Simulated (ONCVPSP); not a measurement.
**Pseudopotential generation for carbon: ONCV, PBE**

Aim: build the potential from the settings below, then test how well it stands in for the atom: other configurations, scattering, ghost states and the plane-wave cutoff that it needs.

Method: ONCVPSP 4.0.1, PBE, scalar-relativistic.

## Step 1: The design

Typed settings, in words:

```
element                 : carbon (C, Z = 6)
type                    : optimised norm-conserving Vanderbilt (ONCV)
frozen core             : none
valence charge          : 6
reference configuration : 1s2 2s1.5 2p2.5
partial waves           : 1s+2s: rc 0.55 bohr, ncon 4, nbas 8, qcut 26.4 1/bohr, 2 projectors; 2p: rc 3.05 bohr, ncon 5, nbas 8, qcut 4.8 1/bohr, 2 projectors, debl 3.5 Ha; d scattering state at 0.18 Ha: rc 2.95 bohr, ncon 4, nbas 8, qcut 3.5 1/bohr, 1 projector
local potential         : polynomial inside 0.50 bohr (lpopt 5, dvloc0 2 Ha)
core correction         : not asked for
```

An earlier all-electron run gives the scale for the radii.

All-electron outer shells of the reference configuration (PBE, scalar-relativistic, ld1.x):

| shell | level (eV) | outermost node (bohr) | outermost maximum (bohr) |
| --- | --- | --- | --- |
| 1s | -273.88 | – | 0.17 |
| 2s | -13.98 | 0.38 | 1.22 |
| 2p | -5.51 | – | 1.20 |

## Step 2: The generation run

C.dat reads:

```
# ATOM AND REFERENCE CONFIGURATION
# atsym  z   nc   nv     iexc    psfile
  C 6.00    0    3        4      upf
#
#   n    l    f
    1    0    2.00
    2    0    1.50
    2    1    2.50
#
# PSEUDOPOTENTIAL AND OPTIMIZATION
# lmax
    2
#
#   l,   rc,      ep,       ncon, nbas, qcut
    0    0.55    0.00    4    8   26.40
    1    3.05    0.00    5    8    4.80
    2    2.95    0.18    4    8    3.50
#
# LOCAL POTENTIAL
# lloc, lpopt,  rc(5),   dvloc0
    4    5    0.50    2.00
#
# VANDERBILT-KLEINMAN-BYLANDER PROJECTORs
# l, nproj, debl
    0    2    1.40
    1    2    3.50
    2    1    2.70
#
# MODEL CORE CHARGE
# icmod, fcfact, rcfact
    0    0.00    0.00
#
# LOG DERIVATIVE ANALYSIS
# epsh1, epsh2, depsh
  -12.00    5.00    0.04
#
# OUTPUT GRID
# rlmax, drl
    6.00    0.01
#
# TEST CONFIGURATIONS
# ncnf
    4
# nvcnf
#   n    l    f
    3
    1    0    2.00
    2    0    2.00
    2    1    2.00
#
    3
    1    0    2.00
    2    0    2.00
    2    1    1.00
#
    3
    1    0    2.00
    2    0    2.00
    2    1    0.00
#
    3
    1    0    2.00
    2    0    1.00
    2    1    0.00
#
```

Command:

```console
oncvpsp.x < C.dat > C.out
```

Output in C.out (without the consistency checks and plot data):

```text
ONCVPSP  (Optimized Norm-Conservinng Vanderbilt PSeudopotential)
scalar-relativistic version 4.0.1

#   n    l    f        energy (Ha)
    1    0    2.00    -1.0064768E+01
    2    0    1.50    -5.1390010E-01
    2    1    2.50    -2.0232977E-01

Reference configufation results
  iterations    22
  all-electron total energy (Ha)   -3.76091405D+01

Begin loop to  construct optimized pseudo wave functions
and semi-local pseudopoentials for all angular momenta

Calculating optimized projector #   1

 for l=   0

    Fraction of norm inside rc  0.938502
    Optimizing pswf for qcut=  26.36 a_B^-1,  ecut= 347.50 Ha
    Residual kinetic energy error=  9.30D-08 Ha

    Energy error per electron        Cutoff
         Ha          eV             Ha
         0.01000     0.27211      188.11
         0.00100     0.02721      233.15
         0.00010     0.00272      268.91
         0.00001     0.00027      300.24

Calculating optimized projector #   2

 for l=   0

    Fraction of norm inside rc  0.030241
    Optimizing pswf for qcut=  26.36 a_B^-1,  ecut= 347.50 Ha
    Residual kinetic energy error=  7.39D-08 Ha

    Energy error per electron        Cutoff
         Ha          eV             Ha
         0.01000     0.27211      135.39
         0.00100     0.02721      194.63
         0.00010     0.00272      244.67
         0.00001     0.00027      285.93

   Wellstate for l =  1  n =  6
     eigenvalue =   3.2977
     asymptotic potential =   3.7977
     half-point radius =  5.0216

Calculating optimized projector #   1

 for l=   1

    Fraction of norm inside rc  0.893868
    Optimizing pswf for qcut=   4.81 a_B^-1,  ecut=  11.54 Ha
    Residual kinetic energy error=  3.82D-06 Ha

    Energy error per electron        Cutoff
         Ha          eV             Ha
         0.01000     0.27211        6.23
         0.00100     0.02721        8.23
         0.00010     0.00272        9.69
         0.00001     0.00027       11.40

Calculating optimized projector #   2

 for l=   1

    Fraction of norm inside rc  0.240813
    Optimizing pswf for qcut=   4.81 a_B^-1,  ecut=  11.54 Ha
    Residual kinetic energy error=  1.61D-03 Ha

    Energy error per electron        Cutoff
         Ha          eV             Ha
         0.01000     0.27211        9.87
         0.00100     0.02721       12.31
         0.00010     0.00272       25.13
         0.00001     0.00027       29.15

   Wellstate for l =  2  n =  3
     eigenvalue =   0.1800
     asymptotic potential =   0.6800
     half-point radius =  8.8734

Calculating optimized projector #   1

 for l=   2

    Fraction of norm inside rc  0.082476
    Optimizing pswf for qcut=   3.49 a_B^-1,  ecut=   6.10 Ha
    Residual kinetic energy error=  4.19D-06 Ha

    Energy error per electron        Cutoff
         Ha          eV             Ha
         0.01000     0.27211        0.83
         0.00100     0.02721        2.33
         0.00010     0.00272        4.02
         0.00001     0.00027        5.52

Construct Vanderbilt / Kleinmman-Bylander projectors

B matrix Hermiticity error, ll=   0
   1   2    1.0427E-03

  Orthonormal projector coefficients -3.2158E+01 -8.2775E+00

B matrix Hermiticity error, ll=   1
   1   2   -4.3211E-05

  Orthonormal projector coefficients  8.1411E+02 -7.1160E-01

Pseudoatom total energy  -36.748686

Diagnostic tests using Vanderbilt-Kleinman-Bylander pseudopotentials
  1 or more projectors used as specified by nproj input data

   l    rcore       rmatch      e in        delta e   norm test  slope test

   0   0.5513508   0.5680910 -10.0647684   0.0000033   1.0002818   1.0002475
   0   0.5513508   0.5680910  -0.5139001   0.0000305   1.0000871   1.0000780

   1   3.0510582   3.1436949  -0.2023298  -0.0000001   0.9999983   0.9999998
   1   3.0510582   3.1436949   3.2976702   0.0000258   1.0000134   1.0000134

   2   2.9611512   3.0510582   0.1800000   0.0000009   1.0000005   1.0000005

 Testing for bound ghosts
   n   l    E NL Schr. Eq   E Basis Diag.   E Cutoff

   1   0      -10.064765      -10.064507    865.34
   2   0       -0.513870        0.722245    865.34

   2   1       -0.202330       -0.202209     32.56

 Testing for highly-localized positive-energy ghosts
       l    <radius>/rc     E Basis Diag.   E Cutoff

       1        0.214772      811.235150     32.56  WARNING - GHOST(+)

       2        0.335641        0.307433     29.09  WARNING - GHOST(+)

Test configuration 0

   n   l     f        eae           eps        diff
   1   0  2.0000  -10.06476839  -10.06476507    3.32D-06
   2   0  1.5000   -0.51390010   -0.51386960    3.05D-05
   2   1  2.5000   -0.20232977   -0.20232985   -8.44D-08

    Total energies and differences
      AE_ref= -3.76091405D+01  AE_tst= -3.76091405D+01  dif=  0.00D+00
      PS_ref= -3.67486863D+01  PS_tst= -3.67486863D+01  dif=  3.55D-14
      PSP excitation error= -3.55D-14

Test configuration 1

   n   l     f        eae           eps        diff
   1   0  2.0000  -10.04653975  -10.01854359    2.80D-02
   2   0  2.0000   -0.50533470   -0.50190898    3.43D-03
   2   1  2.0000   -0.19423794   -0.19252486    1.71D-03

    Total energies and differences
      AE_ref= -3.76091405D+01  AE_tst= -3.77648101D+01  dif= -1.56D-01
      PS_ref= -3.67486863D+01  PS_tst= -3.69039212D+01  dif= -1.55D-01
      PSP excitation error= -4.35D-04

Test configuration 2

   n   l     f        eae           eps        diff
   1   0  2.0000  -10.59828850  -10.52918938    6.91D-02
   2   0  2.0000   -0.94660504   -0.93592931    1.07D-02
   2   1  1.0000   -0.62491307   -0.60791049    1.70D-02

    Total energies and differences
      AE_ref= -3.76091405D+01  AE_tst= -3.73656641D+01  dif=  2.43D-01
      PS_ref= -3.67486863D+01  PS_tst= -3.65121183D+01  dif=  2.37D-01
      PSP excitation error=  6.91D-03

Test configuration 3

   n   l     f        eae           eps        diff
   1   0  2.0000  -11.33875003  -11.17126154    1.67D-01
   2   0  2.0000   -1.48389780   -1.44616081    3.77D-02

    Total energies and differences
      AE_ref= -3.76091405D+01  AE_tst= -3.64779494D+01  dif=  1.13D+00
      PS_ref= -3.67486863D+01  PS_tst= -3.56621137D+01  dif=  1.09D+00
      PSP excitation error=  4.46D-02

Test configuration 4

   n   l     f        eae           eps        diff
   1   0  2.0000  -12.19649715  -12.01124748    1.85D-01
   2   0  1.0000   -2.06185373   -2.01515328    4.67D-02

    Total energies and differences
      AE_ref= -3.76091405D+01  AE_tst= -3.47068548D+01  dif=  2.90D+00
      PS_ref= -3.67486863D+01  PS_tst= -3.39333130D+01  dif=  2.82D+00
      PSP excitation error=  8.69D-02
```

Run time: 4.2 s. Hardware: 1 thread, shared host.

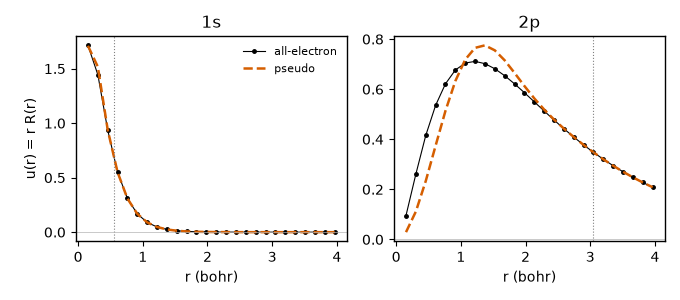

Bound waves of the atom and their pseudo partners (1s, 2p), with the matching radii dotted. The curves join 26 sampled radii.

## Step 3: Transferability, from the output's test configurations

Excitation and ionisation energies from 1s2 2s1.5 2p2.5, with the error of the potential.

```tsv
valence configuration	charge	ΔE all-electron (eV)	error AE − PS (meV)
1s2 2s2 2p2	0	-4.236	-12
1s2 2s2 2p1	+1	6.625	+188
1s2 2s2 2p0	+2	30.781	+1214
1s2 2s1 2p0	+3	78.975	+2365
```

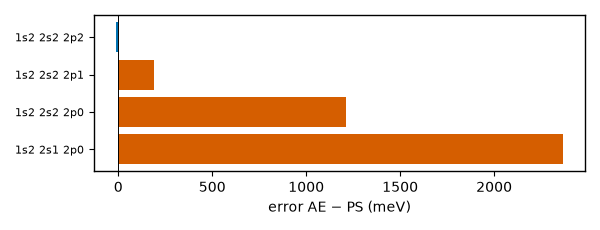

Error of the potential in each test configuration.

## Step 4: Logarithmic derivatives

Taken from the files of the generation run. The phase is arctan(r·R′/R) of the radial function R, unwrapped, with energies in Ha. A pole is an energy at which the radial function vanishes at the test radius. The pseudo phase is shifted by a multiple of π to meet the all-electron one at the reference energy. Levels narrower than the energy grid can be missing from the poles. The last column is the largest difference on the grid between −0.5 and +0.5 Ha.

| channel | radius (bohr) | reference (Ha) | poles AE | poles PS | window around the reference with phases within 0.05 rad (Ha) | largest difference near zero (rad) |
| --- | --- | --- | --- | --- | --- | --- |
| s | 0.56 | -0.51 | -8.06 | -8.06 | the whole range | 0.000 |
| p | 3.09 | -0.20 | -0.10, 1.50, 4.19 | -0.10, 1.65, 4.33 | below 0.2 | 0.161 |
| d | 3.00 | 0.18 | 1.15, 3.47 | 1.21 | below 1.4 | 0.001 |

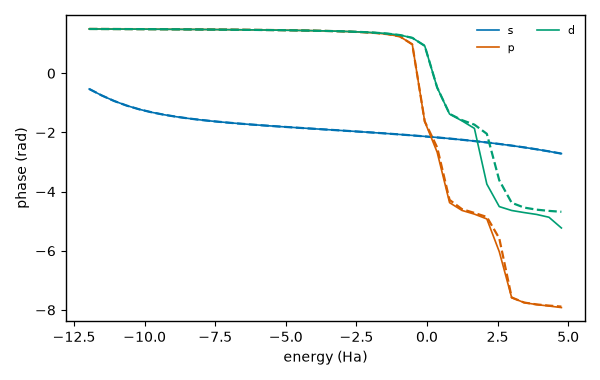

Phases by channel: all-electron solid, pseudo dashed.

## Step 5: Plane-wave cutoff and ghosts

From the same output: the cutoffs (Ha) at which the residual kinetic energy of the hardest occupied pseudo-wave falls to 1 and 0.1 mHa per electron are 233 Ha and 269 Ha.

The program's own ghost test: no bound ghost flagged; GHOST(+) flagged for p at 22074.8 eV, d at 8.4 eV.

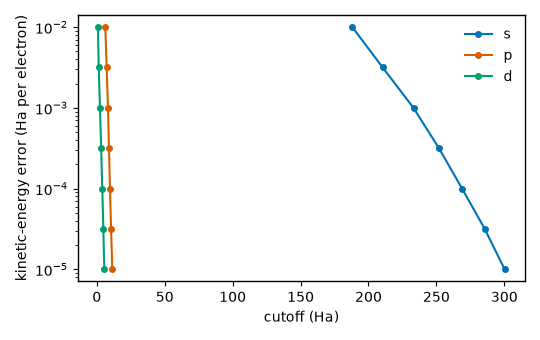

Convergence profile of the first projector's wave in each channel.

## Step 6: Summary of results

```
                                                quantity                                                value
  cutoffs for 1 and 0.1 mHa per electron, occupied waves                                    233 Ha and 269 Ha
                                            bound ghosts                                           none found
                                          GHOST(+) flags  d at 8 eV (1 near or above the test basis's cutoff)
                            largest test error (AE − PS)                           +2365 meV, for 1s2 2s1 2p0
largest phase difference near zero energy, channels read                                            0.161 rad
```

**Reading.** The worst unpolarised test, 1s2 2s1 2p0, is off by 2365 meV on 79.0 eV; by total energies transferability rates as poor. That test lies far up in energy; among those under 40 eV, nearer to bonding, the largest error is 1214 meV. It counts as very hard, with 233 Ha needed at the looser tolerance. At the looser tolerance the 1s wave is the slowest; 2s needs 195 Ha. No bound ghost shows below the valence levels. Of the channels read, p scatters worst near zero energy, by up to 0.16 rad. The program also flags highly localised states, GHOST(+) (d). These are tests on the free atom; a crystal test is still owed.
